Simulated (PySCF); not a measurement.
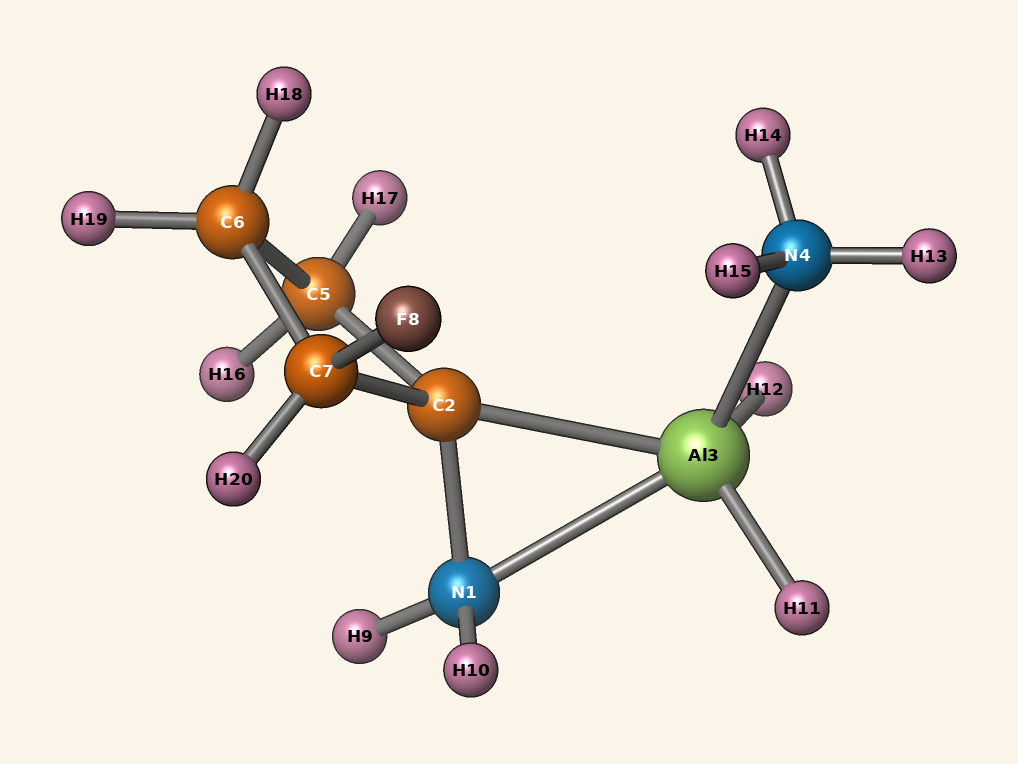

The computed structure is the end point of a GFN2-xTB optimisation. No frequency run is at hand to confirm it as a minimum. Electric field gradients from the ground-state density, PBE0/pcSseg-1 (PySCF 2.14.0), non-relativistic apart from any core potentials.

Give the largest field-gradient component, the quadrupole coupling constant and the asymmetry for 14N at N1 (Q = 20.44 mb), 27Al at Al3 (Q = 146.6 mb), 14N at N4 (Q = 20.44 mb), 2H at H9 (Q = 2.86 mb), 2H at H10 (Q = 2.86 mb), 2H at H11 (Q = 2.86 mb), 2H at H12 (Q = 2.86 mb).

| atom | V_zz (a.u.) | e²qQ/h (MHz) | η |
| --- | --- | --- | --- |
| N1 | −0.918 | −4.41 | 0.18 |
| Al3 | 0.691 | 23.8 | 0.76 |
| N4 | −0.707 | −3.40 | 0.07 |
| H9 | 0.383 | 0.257 | 0.12 |
| H10 | 0.380 | 0.256 | 0.15 |
| H11 | 0.124 | 0.083 | 0.04 |
| H12 | 0.131 | 0.088 | 0.03 |

The geometry is semi-empirical. Around Al such bond lengths and angles can be off by a tenth of an ångström or more and by several degrees, and values that hang on the shape move with them.

Time and hardware: the PBE0/pcSseg-1 NMR shielding run behind this (20 atoms in its input) took 2.2 min of wall time on one thread of Intel Xeon at 2.5 GHz, with a peak memory of 0.92 GiB. The host was shared with other jobs.
